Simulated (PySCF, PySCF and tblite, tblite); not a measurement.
# C8H10O: conformers and averaged spectra, part 2 of 3

PySCF and tblite. Atoms count from 0.

### Step 7. The ensemble: properties at CAM-B3LYP/6-31G*

Job settings and geometry (Å):

```
{"job": {"study": "conf", "smiles": "C#C[C@@H]1CC[C@@H]2O[C@@H]2C1", "search": {"seed": 3257, "n_embed": 60, "ff_keep": 14, "window": 5.0, "nmax": 10, "temps": [220, 273.15, 298.15, 400, 600], "t_ref": 298.15, "order": 0.001, "w0": 50.0}, "level": {"nmr": {"xc": "CAM-B3LYP", "basis": "6-31G*"}}, "kind": "conf"}, "charge": 0, "multiplicity": 1}
C      3.424749    -0.168056    -0.488792
C      2.286606    -0.123674    -0.122482
C      0.899363    -0.067997     0.299169
C      0.067491    -1.147438    -0.403843
C     -1.313182    -1.234581     0.241002
C     -1.978395     0.122054     0.297374
O     -1.998036     0.900066    -0.865254
C     -1.189948     1.354239     0.188524
C      0.312538     1.318403    -0.010282
H      4.425213    -0.208602    -0.801194
H      0.860122    -0.242868     1.382328
H      0.568919    -2.114349    -0.334826
H     -0.035520    -0.889183    -1.459276
H     -1.227945    -1.612229     1.263578
H     -1.948108    -1.922389    -0.321918
H     -2.903754     0.152316     0.871890
H     -1.571809     2.248126     0.678570
H      0.532056     1.575218    -1.049696
H      0.779837     2.070195     0.627664
```

The program printed:

```text
conformer  sym    E(xTB)   E(DFT)   G(298.15 K)  weight  dipole/D
    1     C1      0.000    0.000    0.000   0.9805    1.702
    2     C1      1.174    2.176    2.320   0.0195    2.175
    3     C1      3.178    7.257    7.324   0.0000    1.776

mean shielding (ppm) by class
class atoms           220 K   273.15 K   298.15 K      400 K      600 K
  0 C  0            129.482    129.459    129.444    129.368      129.2
  1 C  1            115.413    115.432    115.444    115.508    115.645
  2 C  2            170.181    170.199    170.211    170.273    170.414
  3 C  3            168.024    168.024    168.023    168.022    168.019
  4 C  4            167.524    167.566    167.592    167.729    168.034
  5 C  5            148.252     148.26    148.265    148.293    148.355
  6 O  6            313.254    313.192    313.152    312.946    312.469
  7 C  7            149.813    149.809    149.807    149.794    149.767
  8 C  8            161.844    161.858    161.866     161.91    162.005
  9 H  9             31.272     31.271      31.27     31.265     31.255
 10 H  10             30.36     30.356     30.353      30.34      30.31
 11 H  11            30.837      30.84     30.841      30.85     30.868
 12 H  12            30.641     30.642     30.643     30.649      30.66
 13 H  13            30.889     30.887     30.886     30.881      30.87
 14 H  14            30.318     30.313     30.311     30.296     30.264
 15 H  15             29.59     29.589     29.589     29.586      29.58
 16 H  16            29.583     29.582     29.582     29.581     29.579
 17 H  17            30.434      30.43     30.428     30.416     30.391
 18 H  18            30.286      30.29     30.293     30.307     30.338
```

Wall time 4.2 min (1 thread of AMD EPYC, shared host). This counts the runs that the step sums up.

The search (ETKDG and KDG, MMFF94s, GFN2-xTB) embedded 60 structures, kept 3 distinct ones after the force field and 3 after xTB; 3 were carried on (window 5.0 kcal/mol at the search's own energies). Energies: CAM-B3LYP/6-31G* with D3(BJ).

The conformers at 298 K:

```csv
no.,group,mirror pair,ΔE xTB,ΔE DFT,ΔG,weight (%),μ (D),"A, B, C (GHz)"
1,C1,no,0.00,0.00,0.00,98.0,1.70,"3.72, 1.17, 0.98"
2,C1,no,1.17,2.18,2.32,2.0,2.17,"2.36, 1.62, 1.52"
3,C1,no,3.18,7.26,7.32,0.0,1.78,"3.69, 1.16, 0.99"
```

Energies in kcal/mol. ΔG holds xTB vibrations and rotation, symmetry numbers and mirror pairs.

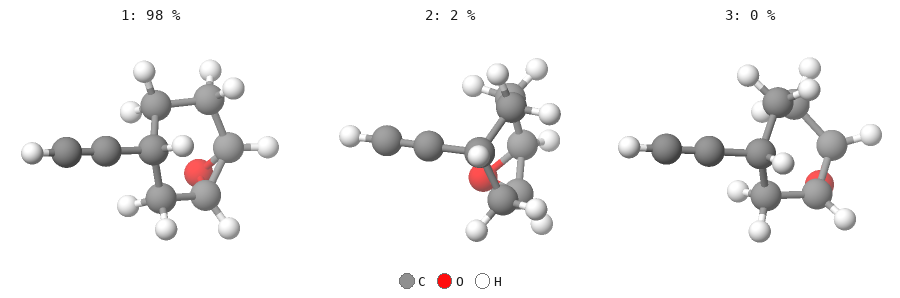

Conformers, most populated first.

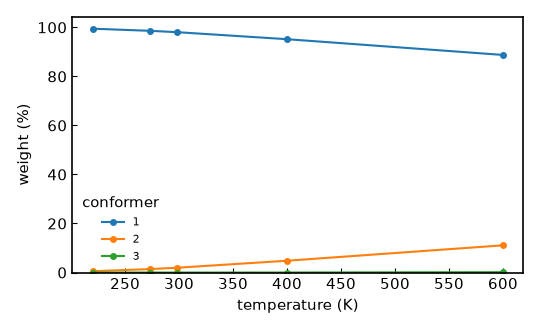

Weights against temperature.

Other ways of weighting, at the same temperature:

```csv
scheme,1,2,3,mean μ (D)
DFT free energy,98,2,0,1.71
"DFT energy, symmetry counted",98,2,0,1.71
DFT energy alone,98,2,0,1.71
"xTB energy, symmetry counted",88,12,0,1.76
xTB free energy,90,10,0,1.75
lowest conformer only,100,0,0,1.70
equal weights,33,33,33,1.88
conformers found from three starts alone,98,2,0,1.71
```

Shifts against references run at the same level (17O H2O 327.3, 13C TMS 195.1, 1H TMS 32.47 ppm of shielding), by class of atoms, at 298 K:

```csv
atoms,environment,no. 1,no. 2,no. 3,average
C1,alkyne carbon,79.7,77.4,81.7,79.6
C0,terminal alkyne carbon,65.6,68.2,64.8,65.6
C5,epoxide ring carbon,46.8,45.9,44.6,46.8
C7,epoxide ring carbon,45.2,45.7,43.9,45.2
C8,sp3 CH2 in a ring,33.2,31.7,33.3,33.2
C4,sp3 CH2 in a ring,27.6,22.8,25.4,27.5
C3,sp3 CH2 in a ring,27.0,27.1,27.7,27.0
C2,propargylic sp3 CH,24.9,22.7,20.9,24.8
H16,hydrogen on an epoxide ring carbon,2.88,2.92,2.78,2.88
H15,hydrogen on an epoxide ring carbon,2.87,2.98,2.82,2.88
H18,hydrogen on an sp3 CH2 in a ring,2.18,1.68,2.36,2.17
H14,hydrogen on an sp3 CH2 in a ring,2.14,2.67,1.44,2.15
H10,hydrogen on a propargylic sp3 CH,2.10,2.57,2.51,2.11
H17,hydrogen on an sp3 CH2 in a ring,2.03,2.45,1.47,2.04
H12,hydrogen on an sp3 CH2 in a ring,1.83,1.64,2.08,1.82
H11,hydrogen on an sp3 CH2 in a ring,1.63,1.33,1.92,1.62
H13,hydrogen on an sp3 CH2 in a ring,1.58,1.75,2.02,1.58
H9,hydrogen on a terminal alkyne carbon,1.19,1.36,1.30,1.20
O6,ether oxygen,14.0,21.2,33.1,14.2
```

Effective distances for nuclear Overhauser effects, ⟨r⁻⁶⟩^(−1/6) over all pairs of two classes (Å): H11···H12 1.77; H13···H14 1.77; H17···H18 1.77; H16···H18 2.36; H10···H18 2.43; H12···H14 2.45; H11···H13 2.46; H13···H15 2.46.

### Step 8. Shieldings, conformer 1: KT3/def2-SVP

Job settings and geometry (Å):

```
{"job": {"xc": "KT3", "basis": "def2-SVP", "kind": "nmr", "pop": false}, "charge": 0, "multiplicity": 1}
C      3.424749    -0.168056    -0.488792
C      2.286606    -0.123674    -0.122482
C      0.899363    -0.067997     0.299169
C      0.067491    -1.147438    -0.403843
C     -1.313182    -1.234581     0.241002
C     -1.978395     0.122054     0.297374
O     -1.998036     0.900066    -0.865254
C     -1.189948     1.354239     0.188524
C      0.312538     1.318403    -0.010282
H      4.425213    -0.208602    -0.801194
H      0.860122    -0.242868     1.382328
H      0.568919    -2.114349    -0.334826
H     -0.035520    -0.889183    -1.459276
H     -1.227945    -1.612229     1.263578
H     -1.948108    -1.922389    -0.321918
H     -2.903754     0.152316     0.871890
H     -1.571809     2.248126     0.678570
H      0.532056     1.575218    -1.049696
H      0.779837     2.070195     0.627664
```

The program printed:

```text
coarse grid: 15976 points
cycle   1  E = -391.6362748393  dE =  1.189e+00  |g| = 7.608e-01  |ddm| = 4.963e+00
cycle   2  E = -391.3068007155  dE =  3.295e-01  |g| = 1.452e+00  |ddm| = 3.523e+00
cycle   3  E = -391.7602933984  dE = -4.535e-01  |g| = 2.537e-01  |ddm| = 2.820e+00
cycle   4  E = -391.7747457826  dE = -1.445e-02  |g| = 6.586e-02  |ddm| = 3.942e-01
cycle   5  E = -391.7756087462  dE = -8.630e-04  |g| = 2.602e-02  |ddm| = 1.051e-01
cycle   6  E = -391.7757546779  dE = -1.459e-04  |g| = 9.281e-03  |ddm| = 4.466e-02
cycle   7  E = -391.7757695391  dE = -1.486e-05  |g| = 5.586e-03  |ddm| = 1.355e-02
cycle   8  E = -391.7757778085  dE = -8.269e-06  |g| = 7.455e-04  |ddm| = 6.109e-03
final grid: 154592 points
cycle   9  E = -391.8066108552  dE = -1.280e-04  |g| = 1.661e-02  |ddm| = 1.367e-01
cycle  10  E = -391.8064408521  dE =  1.700e-04  |g| = 3.322e-02  |ddm| = 5.837e-02
cycle  11  E = -391.8066611772  dE = -2.203e-04  |g| = 4.044e-03  |ddm| = 4.212e-02
cycle  12  E = -391.8066647609  dE = -3.584e-06  |g| = 1.468e-03  |ddm| = 5.140e-03
cycle  13  E = -391.8066652627  dE = -5.018e-07  |g| = 4.522e-04  |ddm| = 1.776e-03
cycle  14  E = -391.8066653171  dE = -5.446e-08  |g| = 9.492e-05  |ddm| = 6.434e-04
cycle  15  E = -391.8066653194  dE = -2.306e-09  |g| = 2.012e-05  |ddm| = 1.846e-04
cycle  16  E = -391.8066653195  dE = -1.002e-10  |g| = 6.245e-06  |ddm| = 3.689e-05
converged SCF energy = -391.8066653195

GIAO shielding tensors (ppm)
atom      isotropic    diamagn.    paramagn.     s11        s22        s33       span
  0 C      134.061     258.612    -124.550     74.693     77.139    250.352    175.659
  1 C      117.329     248.850    -131.521     24.597     32.869    294.521    269.924
  2 C      166.285     253.240     -86.954    158.068    164.928    175.860     17.793
  3 C      164.658     250.533     -85.875    150.985    162.150    180.840     29.854
  4 C      164.300     250.271     -85.971    155.953    162.987    173.961     18.008
  5 C      144.602     253.677    -109.074     94.889    156.635    182.283     87.395
  6 O      296.340     398.411    -102.070    150.298    356.355    382.367    232.068
  7 C      146.342     251.691    -105.349     95.982    156.848    186.197     90.215
  8 C      159.080     248.426     -89.346    147.991    153.438    175.813     27.822
  9 H       30.603      36.872      -6.269     25.450     25.512     40.848     15.398
 10 H       29.849      31.606      -1.757     25.531     29.779     34.237      8.706
 11 H       30.413      30.146       0.267     25.090     29.861     36.287     11.197
 12 H       30.350      33.037      -2.687     27.346     29.444     34.260      6.914
 13 H       30.328      30.943      -0.615     26.529     28.386     36.068      9.539
 14 H       29.803      27.809       1.994     25.469     27.723     36.218     10.749
 15 H       29.234      28.804       0.429     22.339     27.167     38.194     15.855
 16 H       29.224      29.184       0.040     21.901     27.556     38.216     16.314
 17 H       30.125      30.524      -0.399     26.110     30.041     34.225      8.115
 18 H       29.786      29.645       0.141     25.403     28.887     35.068      9.666
```

Run time: 2 min. Hardware: 1 thread of AMD EPYC, shared host; peak memory 0.69 GiB.

This run: HOMO -6.15 eV, LUMO 0.40 eV; dipole 1.53 D.

### Step 9. Single-point energy, conformer 1: PBE/6-31+G*

The job, as its differences from that of step 8:

```diff
@@ -1,2 +1,2 @@
-{"job": {"xc": "KT3", "basis": "def2-SVP", "kind": "nmr", "pop": false}, "charge": 0, "multiplicity": 1}
+{"job": {"xc": "PBE", "basis": "6-31+G*", "kind": "sp"}, "charge": 0, "multiplicity": 1}
 C      3.424749    -0.168056    -0.488792
```

The program printed:

```text
coarse grid: 15976 points
cycle   1  E = -385.4528034850  dE =  1.240e+00  |g| = 7.550e-01  |ddm| = 4.550e+01
cycle   2  E = -385.0947517180  dE =  3.581e-01  |g| = 1.483e+00  |ddm| = 2.306e+01
cycle   3  E = -385.5764394734  dE = -4.817e-01  |g| = 3.078e-01  |ddm| = 2.055e+01
cycle   4  E = -385.5960149299  dE = -1.958e-02  |g| = 7.444e-02  |ddm| = 1.147e+00
cycle   5  E = -385.5968276145  dE = -8.127e-04  |g| = 4.340e-02  |ddm| = 3.722e-01
cycle   6  E = -385.5971411698  dE = -3.136e-04  |g| = 2.508e-02  |ddm| = 1.302e-01
cycle   7  E = -385.5972955258  dE = -1.544e-04  |g| = 5.288e-03  |ddm| = 6.192e-02
cycle   8  E = -385.5973032167  dE = -7.691e-06  |g| = 8.073e-04  |ddm| = 2.528e-02
final grid: 154592 points
cycle   9  E = -385.4982341026  dE = -5.629e-05  |g| = 1.888e-02  |ddm| = 3.495e-01
cycle  10  E = -385.4980099470  dE =  2.242e-04  |g| = 3.807e-02  |ddm| = 1.784e-01
cycle  11  E = -385.4983077249  dE = -2.978e-04  |g| = 6.177e-03  |ddm| = 1.003e-01
cycle  12  E = -385.4983161693  dE = -8.444e-06  |g| = 1.620e-03  |ddm| = 3.281e-02
cycle  13  E = -385.4983166843  dE = -5.149e-07  |g| = 7.324e-04  |ddm| = 4.734e-03
cycle  14  E = -385.4983168210  dE = -1.368e-07  |g| = 1.160e-04  |ddm| = 2.008e-03
cycle  15  E = -385.4983168241  dE = -3.079e-09  |g| = 3.585e-05  |ddm| = 7.575e-04
cycle  16  E = -385.4983168245  dE = -3.655e-10  |g| = 3.420e-06  |ddm| = 1.490e-04
converged SCF energy = -385.4983168245
```

It took 98 s on 1 thread of AMD EPYC, shared host; peak memory 0.48 GiB.

Key values: HOMO -6.11 eV, LUMO -0.37 eV; dipole 1.67 D.

### Step 10. Shieldings, conformer 2: KT3/def2-SVP

Job settings and geometry (Å):

```
{"job": {"xc": "KT3", "basis": "def2-SVP", "kind": "nmr", "pop": false}, "charge": 0, "multiplicity": 1}
C      1.787124     0.563762     1.879214
C      1.491483     0.384302     0.734181
C      1.145046     0.176376    -0.660870
C      0.070231     1.174509    -1.111137
C     -1.174118     1.064960    -0.230303
C     -1.654750    -0.368308    -0.116346
O     -1.094970    -1.165030     0.893507
C     -0.759389    -1.488292    -0.424267
C      0.657017    -1.261528    -0.902782
H      2.036296     0.710817     2.887243
H      2.052984     0.332541    -1.257763
H     -0.192295     0.961334    -2.150478
H      0.462553     2.191661    -1.058207
H     -1.975018     1.681945    -0.640102
H     -0.938443     1.427674     0.772449
H     -2.724267    -0.519363    -0.251731
H     -1.203180    -2.417958    -0.781554
H      1.322248    -1.967729    -0.400130
H      0.681645    -1.472424    -1.975399
```

The program printed:

```text
coarse grid: 15976 points
cycle   1  E = -391.6284997093  dE =  1.198e+00  |g| = 7.677e-01  |ddm| = 4.908e+00
cycle   2  E = -391.2541037122  dE =  3.744e-01  |g| = 1.517e+00  |ddm| = 3.814e+00
cycle   3  E = -391.7554848781  dE = -5.014e-01  |g| = 2.582e-01  |ddm| = 3.142e+00
cycle   4  E = -391.7699000091  dE = -1.442e-02  |g| = 8.066e-02  |ddm| = 3.975e-01
cycle   5  E = -391.7710415148  dE = -1.142e-03  |g| = 3.957e-02  |ddm| = 1.388e-01
cycle   6  E = -391.7712828636  dE = -2.413e-04  |g| = 2.623e-02  |ddm| = 5.816e-02
cycle   7  E = -391.7714582493  dE = -1.754e-04  |g| = 3.560e-03  |ddm| = 2.959e-02
cycle   8  E = -391.7714615740  dE = -3.325e-06  |g| = 8.380e-04  |ddm| = 5.748e-03
final grid: 154592 points
cycle   9  E = -391.8022383468  dE = -1.169e-04  |g| = 1.763e-02  |ddm| = 1.292e-01
cycle  10  E = -391.8020384294  dE =  1.999e-04  |g| = 3.579e-02  |ddm| = 6.112e-02
cycle  11  E = -391.8022942763  dE = -2.558e-04  |g| = 4.562e-03  |ddm| = 4.554e-02
cycle  12  E = -391.8022988070  dE = -4.531e-06  |g| = 1.730e-03  |ddm| = 5.767e-03
cycle  13  E = -391.8022995325  dE = -7.255e-07  |g| = 4.967e-04  |ddm| = 2.097e-03
cycle  14  E = -391.8022995968  dE = -6.435e-08  |g| = 7.959e-05  |ddm| = 7.705e-04
cycle  15  E = -391.8022995983  dE = -1.530e-09  |g| = 1.689e-05  |ddm| = 1.639e-04
cycle  16  E = -391.8022995984  dE = -6.798e-11  |g| = 7.054e-06  |ddm| = 3.265e-05
converged SCF energy = -391.8022995984

GIAO shielding tensors (ppm)
atom      isotropic    diamagn.    paramagn.     s11        s22        s33       span
  0 C      131.264     259.132    -127.869     70.592     76.372    246.827    176.235
  1 C      120.119     256.051    -135.932     30.666     38.800    290.890    260.224
  2 C      168.691     258.058     -89.368    161.539    169.221    175.311     13.772
  3 C      165.064     249.383     -84.319    158.297    164.461    172.433     14.136
  4 C      169.959     249.188     -79.230    159.323    167.032    183.521     24.199
  5 C      145.704     252.722    -107.018     95.158    156.187    185.766     90.608
  6 O      288.701     398.344    -109.643    145.709    344.310    376.084    230.375
  7 C      145.527     252.595    -107.068     94.372    157.992    184.217     89.844
  8 C      160.552     250.937     -90.385    149.639    158.377    173.640     24.000
  9 H       30.478      37.622      -7.145     25.186     25.478     40.769     15.583
 10 H       29.238      27.761       1.476     24.940     26.878     35.895     10.955
 11 H       30.708      31.468      -0.760     27.156     28.243     36.725      9.569
 12 H       30.380      29.659       0.721     26.285     27.886     36.970     10.685
 13 H       30.239      28.693       1.546     25.604     28.289     36.823     11.219
 14 H       29.412      31.942      -2.530     26.519     27.829     33.889      7.369
 15 H       29.163      29.802      -0.638     21.921     27.343     38.226     16.305
 16 H       29.203      29.359      -0.155     22.099     27.083     38.428     16.329
 17 H       29.618      29.857      -0.239     26.059     27.860     34.936      8.877
 18 H       30.206      30.280      -0.074     26.489     27.808     36.320      9.831
```

Wall time 1.8 min (1 thread of AMD EPYC, shared host); peak memory 0.69 GiB.

In short: HOMO -5.83 eV, LUMO 0.28 eV; dipole 2.04 D.

### Step 11. Single-point energy, conformer 2: PBE/6-31+G*

The job, as its differences from that of step 10:

```diff
@@ -1,2 +1,2 @@
-{"job": {"xc": "KT3", "basis": "def2-SVP", "kind": "nmr", "pop": false}, "charge": 0, "multiplicity": 1}
+{"job": {"xc": "PBE", "basis": "6-31+G*", "kind": "sp"}, "charge": 0, "multiplicity": 1}
 C      1.787124     0.563762     1.879214
```

The program printed:

```text
coarse grid: 15976 points
cycle   1  E = -385.4442617748  dE =  1.250e+00  |g| = 7.644e-01  |ddm| = 1.224e+01
cycle   2  E = -385.0112843319  dE =  4.330e-01  |g| = 1.587e+00  |ddm| = 1.352e+02
cycle   3  E = -385.5699737747  dE = -5.587e-01  |g| = 3.213e-01  |ddm| = 1.281e+02
cycle   4  E = -385.5906720712  dE = -2.070e-02  |g| = 9.643e-02  |ddm| = 5.818e+00
cycle   5  E = -385.5917967998  dE = -1.125e-03  |g| = 6.394e-02  |ddm| = 9.265e-01
cycle   6  E = -385.5926204084  dE = -8.236e-04  |g| = 3.179e-02  |ddm| = 2.760e-01
cycle   7  E = -385.5928652060  dE = -2.448e-04  |g| = 4.285e-03  |ddm| = 2.194e-01
cycle   8  E = -385.5928699209  dE = -4.715e-06  |g| = 1.093e-03  |ddm| = 4.344e-02
final grid: 154592 points
cycle   9  E = -385.4931647138  dE = -3.436e-05  |g| = 1.932e-02  |ddm| = 7.947e-01
cycle  10  E = -385.4929170839  dE =  2.476e-04  |g| = 3.999e-02  |ddm| = 7.567e-01
cycle  11  E = -385.4932417317  dE = -3.246e-04  |g| = 5.470e-03  |ddm| = 7.308e-01
cycle  12  E = -385.4932486561  dE = -6.924e-06  |g| = 1.056e-03  |ddm| = 1.329e-01
cycle  13  E = -385.4932488153  dE = -1.592e-07  |g| = 6.813e-04  |ddm| = 1.283e-02
cycle  14  E = -385.4932489334  dE = -1.181e-07  |g| = 9.433e-05  |ddm| = 3.209e-03
cycle  15  E = -385.4932489354  dE = -1.958e-09  |g| = 3.128e-05  |ddm| = 8.928e-04
cycle  16  E = -385.4932489356  dE = -2.798e-10  |g| = 4.097e-06  |ddm| = 1.870e-04
converged SCF energy = -385.4932489356
```

Wall time 1.7 min (1 thread of AMD EPYC, shared host); peak memory 0.49 GiB.

In short: HOMO -5.79 eV, LUMO -0.51 eV; dipole 2.24 D.

### Step 12. Shieldings, conformer 3: KT3/def2-SVP

Job settings and geometry (Å):

```
{"job": {"xc": "KT3", "basis": "def2-SVP", "kind": "nmr", "pop": false}, "charge": 0, "multiplicity": 1}
C      3.363021    -0.023920    -0.105502
C      2.202419    -0.243135    -0.296719
C      0.785352    -0.482795    -0.501457
C      0.087085     0.795709    -1.032508
C     -1.010068     1.317938    -0.096717
C     -1.967211     0.193194     0.229209
O     -2.071229    -0.212807     1.564070
C     -1.335654    -1.041349     0.708008
C      0.171026    -0.997271     0.819173
H      4.383411     0.160574     0.052398
H      0.683685    -1.276734    -1.250730
H     -0.362716     0.578811    -2.003319
H      0.829555     1.581384    -1.181482
H     -1.535523     2.145385    -0.574204
H     -0.569173     1.686010     0.830570
H     -2.889971     0.140382    -0.340797
H     -1.793752    -2.001990     0.492278
H      0.445250    -0.325658     1.634322
H      0.574689    -1.984479     1.045942
```

The program printed:

```text
coarse grid: 15976 points
cycle   1  E = -391.6287180147  dE =  1.189e+00  |g| = 7.527e-01  |ddm| = 5.063e+00
cycle   2  E = -391.3452532137  dE =  2.835e-01  |g| = 1.376e+00  |ddm| = 3.530e+00
cycle   3  E = -391.7507979451  dE = -4.055e-01  |g| = 2.497e-01  |ddm| = 2.805e+00
cycle   4  E = -391.7645278742  dE = -1.373e-02  |g| = 6.756e-02  |ddm| = 3.844e-01
cycle   5  E = -391.7653148289  dE = -7.870e-04  |g| = 3.453e-02  |ddm| = 1.195e-01
cycle   6  E = -391.7655161307  dE = -2.013e-04  |g| = 2.037e-02  |ddm| = 5.544e-02
cycle   7  E = -391.7656233853  dE = -1.073e-04  |g| = 4.031e-03  |ddm| = 2.136e-02
cycle   8  E = -391.7656277553  dE = -4.370e-06  |g| = 6.372e-04  |ddm| = 5.522e-03
final grid: 154592 points
cycle   9  E = -391.7956957911  dE = -1.264e-04  |g| = 1.529e-02  |ddm| = 1.440e-01
cycle  10  E = -391.7955689893  dE =  1.268e-04  |g| = 2.948e-02  |ddm| = 5.165e-02
cycle  11  E = -391.7957389441  dE = -1.700e-04  |g| = 3.380e-03  |ddm| = 3.803e-02
cycle  12  E = -391.7957415999  dE = -2.656e-06  |g| = 7.320e-04  |ddm| = 4.513e-03
cycle  13  E = -391.7957416800  dE = -8.007e-08  |g| = 4.600e-04  |ddm| = 1.187e-03
cycle  14  E = -391.7957417349  dE = -5.497e-08  |g| = 1.149e-04  |ddm| = 5.454e-04
cycle  15  E = -391.7957417384  dE = -3.484e-09  |g| = 1.729e-05  |ddm| = 1.811e-04
cycle  16  E = -391.7957417385  dE = -7.435e-11  |g| = 5.845e-06  |ddm| = 3.463e-05
converged SCF energy = -391.7957417385

GIAO shielding tensors (ppm)
atom      isotropic    diamagn.    paramagn.     s11        s22        s33       span
  0 C      134.681     258.546    -123.865     75.507     80.319    248.217    172.709
  1 C      115.429     251.639    -136.210     20.129     31.769    294.389    274.260
  2 C      170.491     254.338     -83.847    159.312    171.522    180.639     21.326
  3 C      164.323     249.183     -84.860    145.382    166.101    181.484     36.102
  4 C      167.022     249.592     -82.570    153.896    164.969    182.201     28.306
  5 C      147.522     255.021    -107.499     95.857    159.163    187.545     91.688
  6 O      277.830     395.640    -117.809    132.876    308.206    392.409    259.533
  7 C      148.101     252.999    -104.898     98.162    156.920    189.220     91.058
  8 C      158.923     249.208     -90.285    139.788    158.711    178.271     38.483
  9 H       30.518      36.908      -6.390     25.428     25.453     40.672     15.244
 10 H       29.362      30.038      -0.676     25.616     27.399     35.072      9.456
 11 H       30.137      31.170      -1.034     25.418     28.804     36.188     10.770
 12 H       29.924      30.641      -0.718     24.535     29.837     35.399     10.865
 13 H       29.928      28.280       1.648     25.192     28.301     36.291     11.099
 14 H       30.780      32.222      -1.442     27.420     28.806     36.114      8.693
 15 H       29.374      30.412      -1.037     22.894     27.250     37.978     15.084
 16 H       29.388      30.338      -0.950     22.743     27.395     38.025     15.282
 17 H       30.768      32.158      -1.390     26.956     30.118     35.230      8.273
 18 H       29.616      29.339       0.277     25.100     29.164     34.585      9.485
```

It took 2 min on 1 thread of AMD EPYC, shared host; peak memory 0.65 GiB.

Key values: HOMO -6.12 eV, LUMO 0.23 eV; dipole 1.56 D.

(Part 2 of 3 ends here.)
